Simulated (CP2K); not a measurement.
# Inner-shell spectrum of methyl acetate, part 2 of 3

Where do the core excitations of methyl acetate lie (C K edge), and which settings decide that?

CP2K 2026.2; core excitations of methyl acetate by linear-response TDDFT with core-valence separation.

So far. Step 2 (Geometry): The optimisation converged. Bond lengths (Å): C1–O2 1.450, O2–C3 1.367, C3–C4 1.508, C3–O5 1.219, C–H 1.093 to 1.098.

**4. GW2X correction, C K edge**

Level of this step: core excitations by linear-response TDDFT with core-valence separation, all-electron GAPW, PBEh(45%), GW2X correction of the core level (CP2K).

Changed: GW2X switched on. The orbitals of the earlier run with this functional and basis are copied in, so most of the SCF is skipped.

File run.inp:

```
&GLOBAL
  PROJECT mol
  RUN_TYPE ENERGY
  PRINT_LEVEL LOW
  PREFERRED_DIAG_LIBRARY SCALAPACK
&END GLOBAL
&FORCE_EVAL
  &DFT
    BASIS_SET_FILE_NAME EMSL_BASIS_SETS
    POTENTIAL_FILE_NAME POTENTIAL
    AUTO_BASIS RI_XAS MEDIUM
    CHARGE 0
    &MGRID
      CUTOFF 300
      REL_CUTOFF 50
      NGRIDS 5
    &END MGRID
    &QS
      METHOD GAPW
    &END QS
    &POISSON
      PERIODIC NONE
      PSOLVER WAVELET
    &END POISSON
    &SCF
      SCF_GUESS RESTART
      EPS_SCF 1.0E-07
      MAX_SCF 60
    &END SCF
    &XC
      &XC_FUNCTIONAL
        &HYB_GGA_XC_PBEH
          _BETA 0.45
        &END HYB_GGA_XC_PBEH
      &END XC_FUNCTIONAL
      &HF
        FRACTION 0.45
        &MEMORY
          MAX_MEMORY 6000
        &END MEMORY
      &END HF
    &END XC
    &XAS_TDP
      &DONOR_STATES
        DEFINE_EXCITED BY_INDEX
        ATOM_LIST 1 3 4
        STATE_TYPES 1s 1s 1s
        N_SEARCH 5
        LOCALIZE
      &END DONOR_STATES
      TAMM_DANCOFF T
      N_EXCITED 30
      GRID C 150 200
      &KERNEL
        RI_REGION 3
        &XC_FUNCTIONAL
          &HYB_GGA_XC_PBEH
            _BETA 0.45
          &END HYB_GGA_XC_PBEH
        &END XC_FUNCTIONAL
        &EXACT_EXCHANGE
          FRACTION 0.45
        &END EXACT_EXCHANGE
      &END KERNEL
      &GW2X
      &END GW2X
    &END XAS_TDP
    &LOCALIZE
    &END LOCALIZE
  &END DFT
  &SUBSYS
    &CELL
      ABC 13 13 13
      PERIODIC NONE
    &END CELL
    &TOPOLOGY
      &CENTER_COORDINATES
      &END CENTER_COORDINATES
    &END TOPOLOGY
    &COORD
      C     1.851201    0.258926    0.107485
      O     0.483275    0.165731    0.579841
      C    -0.437471   -0.119639   -0.389043
      C    -1.824054   -0.204293    0.196935
      O    -0.141717   -0.280179   -1.561067
      H     1.944755    1.060112   -0.636404
      H     2.448905    0.480775    0.996115
      H     2.163882   -0.689036   -0.347849
      H    -2.542105   -0.427022   -0.596948
      H    -2.086348    0.742778    0.686048
      H    -1.860323   -0.988153    0.964888
    &END COORD
    &KIND C
      BASIS_SET aug-cc-pVDZ
      POTENTIAL ALL
    &END KIND
    &KIND O
      BASIS_SET aug-cc-pVDZ
      POTENTIAL ALL
    &END KIND
    &KIND H
      BASIS_SET aug-cc-pVDZ
      POTENTIAL ALL
    &END KIND
  &END SUBSYS
&END FORCE_EVAL
```

Run with:

```bash
OMP_NUM_THREADS=4 cp2k.psmp -i run.inp -o run.out
```

Numbers of over 12 decimals in the logs are rounded to 6 here.

The log of the run:

```text
 [... SCF ...]
 Total energy:                                              -268.136435
 [...]
  # Start of calculations for donor state of type 1s for atom   3 of kind C
    The following localized MO(s) have been associated with the donor state(s)
    based on the overlap with the components of a minimal STO basis:
                                             Spin   MO index     overlap(sum)
                                                1          3          0.99821
    The next best overlap for spin 1 is 0.00000 for MO with index    1
    Mulliken population analysis retricted to the associated MO(s) yields:
                                                  Spin  MO index     charge
                                                     1         3      0.999
    - GW2X correction for donor MO with spin  1 and MO index    3:
                             iteration                convergence (eV)
                                     1                       11.212548
                                     2                        1.166961
                                     3                        0.006323
      Final GW2X shift for this donor MO (eV):   6.707592
    Calculations done:
    First singlet XAS excitation energy (eV):                290.240825
    Ionization potentials for XPS (GW2X):                    296.440700
  # Start of calculations for donor state of type 1s for atom   4 of kind C
    The following localized MO(s) have been associated with the donor state(s)
    based on the overlap with the components of a minimal STO basis:
                                             Spin   MO index     overlap(sum)
                                                1          5          0.99177
    The next best overlap for spin 1 is 0.00000 for MO with index    1
    Mulliken population analysis retricted to the associated MO(s) yields:
                                                  Spin  MO index     charge
                                                     1         5      0.992
    - GW2X correction for donor MO with spin  1 and MO index    5:
                             iteration                convergence (eV)
                                     1                       11.297581
[...]
Final GW2X shift for this donor MO (eV):   6.541169
    Calculations done:
    First singlet XAS excitation energy (eV):                290.108446
    Ionization potentials for XPS (GW2X):                    292.797925
  # Computing the RI 3-center Exchange integrals for batch    2(/   2) of 1 atoms of kind: C
  # Start of calculations for donor state of type 1s for atom   1 of kind C
    The following localized MO(s) have been associated with the donor state(s)
    based on the overlap with the components of a minimal STO basis:
                                             Spin   MO index     overlap(sum)
                                                1          4          0.99426
    The next best overlap for spin 1 is 0.00000 for MO with index    1
    Mulliken population analysis retricted to the associated MO(s) yields:
                                                  Spin  MO index     charge
                                                     1         4      0.994
    - GW2X correction for donor MO with spin  1 and MO index    4:
                             iteration                convergence (eV)
[...]
2                        1.201308
                                     3                        0.006945
      Final GW2X shift for this donor MO (eV):   6.712646
    Calculations done:
    First singlet XAS excitation energy (eV):                291.635237
    Ionization potentials for XPS (GW2X):                    294.077214
  !===========================================================================!
  !     End of TDDFPT driven X-rays absorption spectroscopy calculations      !
  !===========================================================================!
 ENERGY| Total FORCE_EVAL ( QS ) energy [hartree]           -266.855473
```

Run time: 18 s. Hardware: 4 threads of Arm Neoverse V1, shared host; peak memory 1.9 GiB; 51 s of CPU time.

The closing ENERGY line (-266.855 Ha) differs from the SCF total energy (-268.136 Ha); it is printed after the GW2X step and isn't used here.

Against PBEh(45%) in aug-cc-pVDZ, the leading lines move by +6.71 eV (C1, to 291.63), +6.71 eV (C3, to 290.24) and +6.55 eV (C4, to 291.56).

| atom | GW2X shift (eV) | core ionisation energy (eV) | leading line (eV) | term value (eV) |
| --- | --- | --- | --- | --- |
| C1 | 6.71 | 294.08 | 291.63 | 2.45 |
| C3 | 6.71 | 296.44 | 290.24 | 6.20 |
| C4 | 6.54 | 292.80 | 291.56 | 1.24 |

**5. Another functional, C K edge**

Changed: functional from PBEh(45%) to PBEh(60%).

File run.inp:

```
&GLOBAL
  PROJECT mol
  RUN_TYPE ENERGY
  PRINT_LEVEL LOW
  PREFERRED_DIAG_LIBRARY SCALAPACK
&END GLOBAL
&FORCE_EVAL
  &DFT
    BASIS_SET_FILE_NAME EMSL_BASIS_SETS
    POTENTIAL_FILE_NAME POTENTIAL
    AUTO_BASIS RI_XAS MEDIUM
    CHARGE 0
    &MGRID
      CUTOFF 300
      REL_CUTOFF 50
      NGRIDS 5
    &END MGRID
    &QS
      METHOD GAPW
    &END QS
    &POISSON
      PERIODIC NONE
      PSOLVER WAVELET
    &END POISSON
    &SCF
      SCF_GUESS ATOMIC
      EPS_SCF 1.0E-07
      MAX_SCF 60
    &END SCF
    &XC
      &XC_FUNCTIONAL
        &HYB_GGA_XC_PBEH
          _BETA 0.60
        &END HYB_GGA_XC_PBEH
      &END XC_FUNCTIONAL
      &HF
        FRACTION 0.6
        &MEMORY
          MAX_MEMORY 6000
        &END MEMORY
      &END HF
    &END XC
    &XAS_TDP
      &DONOR_STATES
        DEFINE_EXCITED BY_INDEX
        ATOM_LIST 1 3 4
        STATE_TYPES 1s 1s 1s
        N_SEARCH 5
        LOCALIZE
      &END DONOR_STATES
      TAMM_DANCOFF T
      N_EXCITED 30
      GRID C 150 200
      &KERNEL
        RI_REGION 3
        &XC_FUNCTIONAL
          &HYB_GGA_XC_PBEH
            _BETA 0.60
          &END HYB_GGA_XC_PBEH
        &END XC_FUNCTIONAL
        &EXACT_EXCHANGE
          FRACTION 0.6
        &END EXACT_EXCHANGE
      &END KERNEL
    &END XAS_TDP
    &LOCALIZE
    &END LOCALIZE
  &END DFT
  &SUBSYS
    &CELL
      ABC 13 13 13
      PERIODIC NONE
    &END CELL
    &TOPOLOGY
      &CENTER_COORDINATES
      &END CENTER_COORDINATES
    &END TOPOLOGY
    &COORD
      C     1.851201    0.258926    0.107485
      O     0.483275    0.165731    0.579841
      C    -0.437471   -0.119639   -0.389043
      C    -1.824054   -0.204293    0.196935
      O    -0.141717   -0.280179   -1.561067
      H     1.944755    1.060112   -0.636404
      H     2.448905    0.480775    0.996115
      H     2.163882   -0.689036   -0.347849
      H    -2.542105   -0.427022   -0.596948
      H    -2.086348    0.742778    0.686048
      H    -1.860323   -0.988153    0.964888
    &END COORD
    &KIND C
      BASIS_SET aug-cc-pVDZ
      POTENTIAL ALL
    &END KIND
    &KIND O
      BASIS_SET aug-cc-pVDZ
      POTENTIAL ALL
    &END KIND
    &KIND H
      BASIS_SET aug-cc-pVDZ
      POTENTIAL ALL
    &END KIND
  &END SUBSYS
&END FORCE_EVAL
```

The log of the run:

```text
 [... SCF ...]
 Total energy:                                              -268.150460
 [...]
  # Start of calculations for donor state of type 1s for atom   3 of kind C
    The following localized MO(s) have been associated with the donor state(s)
    based on the overlap with the components of a minimal STO basis:
                                             Spin   MO index     overlap(sum)
                                                1          3          0.99835
[...]
Mulliken population analysis retricted to the associated MO(s) yields:
                                                  Spin  MO index     charge
                                                     1         4      0.995
    Calculations done:
    First singlet XAS excitation energy (eV):                288.960298
  !===========================================================================!
  !     End of TDDFPT driven X-rays absorption spectroscopy calculations      !
  !===========================================================================!
 ENERGY| Total FORCE_EVAL ( QS ) energy [hartree]           -268.150460
```

Elapsed: 52 s, on 4 threads; peak memory 1.9 GiB; 2.3 min of CPU time.

Against PBEh(45%) in aug-cc-pVDZ, the leading lines move by +4.04 eV (C1, to 288.96), +3.56 eV (C3, to 287.09) and +4.53 eV (C4, to 289.54); the strength of C1's goes from 0.0413 to 0.0616. The next line of C1 over the strength cut lies 1.66 eV higher, against 0.85.

**6. Another basis, C K edge**

Changed: basis from aug-cc-pVDZ to 6-31G*.

File run.inp:

```
&GLOBAL
  PROJECT mol
  RUN_TYPE ENERGY
  PRINT_LEVEL LOW
  PREFERRED_DIAG_LIBRARY SCALAPACK
&END GLOBAL
&FORCE_EVAL
  &DFT
    BASIS_SET_FILE_NAME EMSL_BASIS_SETS
    POTENTIAL_FILE_NAME POTENTIAL
    AUTO_BASIS RI_XAS MEDIUM
    CHARGE 0
    &MGRID
      CUTOFF 300
      REL_CUTOFF 50
      NGRIDS 5
    &END MGRID
    &QS
      METHOD GAPW
    &END QS
    &POISSON
      PERIODIC NONE
      PSOLVER WAVELET
    &END POISSON
    &SCF
      SCF_GUESS ATOMIC
      EPS_SCF 1.0E-07
      MAX_SCF 60
    &END SCF
    &XC
      &XC_FUNCTIONAL
        &HYB_GGA_XC_PBEH
          _BETA 0.45
        &END HYB_GGA_XC_PBEH
      &END XC_FUNCTIONAL
      &HF
        FRACTION 0.45
        &MEMORY
          MAX_MEMORY 6000
        &END MEMORY
      &END HF
    &END XC
    &XAS_TDP
      &DONOR_STATES
        DEFINE_EXCITED BY_INDEX
        ATOM_LIST 1 3 4
        STATE_TYPES 1s 1s 1s
        N_SEARCH 5
        LOCALIZE
      &END DONOR_STATES
      TAMM_DANCOFF T
      N_EXCITED 30
      GRID C 150 200
      &KERNEL
        RI_REGION 3
        &XC_FUNCTIONAL
          &HYB_GGA_XC_PBEH
            _BETA 0.45
          &END HYB_GGA_XC_PBEH
        &END XC_FUNCTIONAL
        &EXACT_EXCHANGE
          FRACTION 0.45
        &END EXACT_EXCHANGE
      &END KERNEL
    &END XAS_TDP
    &LOCALIZE
    &END LOCALIZE
  &END DFT
  &SUBSYS
    &CELL
      ABC 13 13 13
      PERIODIC NONE
    &END CELL
    &TOPOLOGY
      &CENTER_COORDINATES
      &END CENTER_COORDINATES
    &END TOPOLOGY
    &COORD
      C     1.851201    0.258926    0.107485
      O     0.483275    0.165731    0.579841
      C    -0.437471   -0.119639   -0.389043
      C    -1.824054   -0.204293    0.196935
      O    -0.141717   -0.280179   -1.561067
      H     1.944755    1.060112   -0.636404
      H     2.448905    0.480775    0.996115
      H     2.163882   -0.689036   -0.347849
      H    -2.542105   -0.427022   -0.596948
      H    -2.086348    0.742778    0.686048
      H    -1.860323   -0.988153    0.964888
    &END COORD
    &KIND C
      BASIS_SET 6-31G*
      POTENTIAL ALL
    &END KIND
    &KIND O
      BASIS_SET 6-31G*
      POTENTIAL ALL
    &END KIND
    &KIND H
      BASIS_SET 6-31G*
      POTENTIAL ALL
    &END KIND
  &END SUBSYS
&END FORCE_EVAL
```

The log of the run:

```text
 [... SCF ...]
 Total energy:                                              -268.093881
 [...]
  # Start of calculations for donor state of type 1s for atom   3 of kind C
    The following localized MO(s) have been associated with the donor state(s)
    based on the overlap with the components of a minimal STO basis:
                                             Spin   MO index     overlap(sum)
                                                1          3          1.00037
[...]
Mulliken population analysis retricted to the associated MO(s) yields:
                                                  Spin  MO index     charge
                                                     1         4      0.999
    Calculations done:
    First singlet XAS excitation energy (eV):                285.159644
  !===========================================================================!
  !     End of TDDFPT driven X-rays absorption spectroscopy calculations      !
  !===========================================================================!
 ENERGY| Total FORCE_EVAL ( QS ) energy [hartree]           -268.093881
```

The job ended after 30 s (4 threads; peak memory 1.4 GiB; 63 s of CPU time).

Against PBEh(45%) in aug-cc-pVDZ, the leading lines move by +0.24 eV (C1, to 285.16) and +0.08 eV (C3, to 283.61); the strength of C1's goes from 0.0413 to 0.0574. For C4 the rule picks another line of the list in the two runs, so no shift is given. The next line of C1 over the strength cut lies 0.68 eV higher, against 0.85.

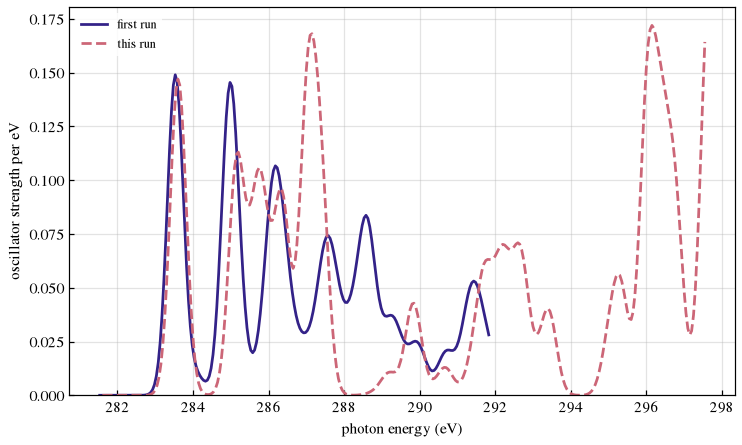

This run beside the first.

**7. Full TDDFT, C K edge**

Changed: the Tamm–Dancoff approximation dropped. The orbitals of the earlier run with this functional and basis are copied in, so most of the SCF is skipped.

File run.inp:

```
&GLOBAL
  PROJECT mol
  RUN_TYPE ENERGY
  PRINT_LEVEL LOW
  PREFERRED_DIAG_LIBRARY SCALAPACK
&END GLOBAL
&FORCE_EVAL
  &DFT
    BASIS_SET_FILE_NAME EMSL_BASIS_SETS
    POTENTIAL_FILE_NAME POTENTIAL
    AUTO_BASIS RI_XAS MEDIUM
    CHARGE 0
    &MGRID
      CUTOFF 300
      REL_CUTOFF 50
      NGRIDS 5
    &END MGRID
    &QS
      METHOD GAPW
    &END QS
    &POISSON
      PERIODIC NONE
      PSOLVER WAVELET
    &END POISSON
    &SCF
      SCF_GUESS RESTART
      EPS_SCF 1.0E-07
      MAX_SCF 60
    &END SCF
    &XC
      &XC_FUNCTIONAL
        &HYB_GGA_XC_PBEH
          _BETA 0.45
        &END HYB_GGA_XC_PBEH
      &END XC_FUNCTIONAL
      &HF
        FRACTION 0.45
        &MEMORY
          MAX_MEMORY 6000
        &END MEMORY
      &END HF
    &END XC
    &XAS_TDP
      &DONOR_STATES
        DEFINE_EXCITED BY_INDEX
        ATOM_LIST 1 3 4
        STATE_TYPES 1s 1s 1s
        N_SEARCH 5
        LOCALIZE
      &END DONOR_STATES
      TAMM_DANCOFF F
      N_EXCITED 30
      GRID C 150 200
      &KERNEL
        RI_REGION 3
        &XC_FUNCTIONAL
          &HYB_GGA_XC_PBEH
            _BETA 0.45
          &END HYB_GGA_XC_PBEH
        &END XC_FUNCTIONAL
        &EXACT_EXCHANGE
          FRACTION 0.45
        &END EXACT_EXCHANGE
      &END KERNEL
    &END XAS_TDP
    &LOCALIZE
    &END LOCALIZE
  &END DFT
  &SUBSYS
    &CELL
      ABC 13 13 13
      PERIODIC NONE
    &END CELL
    &TOPOLOGY
      &CENTER_COORDINATES
      &END CENTER_COORDINATES
    &END TOPOLOGY
    &COORD
      C     1.851201    0.258926    0.107485
      O     0.483275    0.165731    0.579841
      C    -0.437471   -0.119639   -0.389043
      C    -1.824054   -0.204293    0.196935
      O    -0.141717   -0.280179   -1.561067
      H     1.944755    1.060112   -0.636404
      H     2.448905    0.480775    0.996115
      H     2.163882   -0.689036   -0.347849
      H    -2.542105   -0.427022   -0.596948
      H    -2.086348    0.742778    0.686048
      H    -1.860323   -0.988153    0.964888
    &END COORD
    &KIND C
      BASIS_SET aug-cc-pVDZ
      POTENTIAL ALL
    &END KIND
    &KIND O
      BASIS_SET aug-cc-pVDZ
      POTENTIAL ALL
    &END KIND
    &KIND H
      BASIS_SET aug-cc-pVDZ
      POTENTIAL ALL
    &END KIND
  &END SUBSYS
&END FORCE_EVAL
```

The log of the run:

```text
 [... SCF ...]
 Total energy:                                              -268.136435
 [...]
  # Start of calculations for donor state of type 1s for atom   3 of kind C
    The following localized MO(s) have been associated with the donor state(s)
    based on the overlap with the components of a minimal STO basis:
                                             Spin   MO index     overlap(sum)
                                                1          3          0.99821
[...]
Mulliken population analysis retricted to the associated MO(s) yields:
                                                  Spin  MO index     charge
                                                     1         4      0.994
    Calculations done:
    First singlet XAS excitation energy (eV):                284.921336
  !===========================================================================!
  !     End of TDDFPT driven X-rays absorption spectroscopy calculations      !
  !===========================================================================!
 ENERGY| Total FORCE_EVAL ( QS ) energy [hartree]           -268.136435
```

The job ended after 17 s (4 threads; peak memory 1.9 GiB).

Against PBEh(45%) in aug-cc-pVDZ, the leading lines stay where they were.

[end of part 2 of 3]

[Banner, clock and machine lines of the logs are left out without a mark of their own.]

[Logs are printed without paths, hosts, clocks, repeated set-up lines and the standing remarks that a program may print on its own settings, such as how far it seeks lower states.]

[Hosts, paths, dates, database ids (printed as entryN), source tags and the programs' standing remarks are cut or masked in the printed files.]
